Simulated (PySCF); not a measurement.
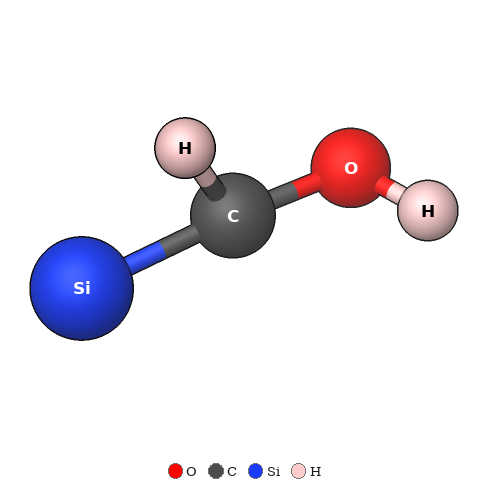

Computed geometry: PBE0-D4/def2-TZVP optimisation. No frequency run is at hand to confirm it as a minimum. Properties computed with RHF-CCSD(T), frozen core/def2-TZVPP, density fitting (PySCF 2.14.0).

Question: Estimate the T1 diagnostic.

Answer: 0.017.

Timing: the CCSD(T)/def2-TZVPP run behind this (5 atoms in its input) took 96 s of wall time on 2 threads of Arm Neoverse V1. The host was shared, so the time is rough.
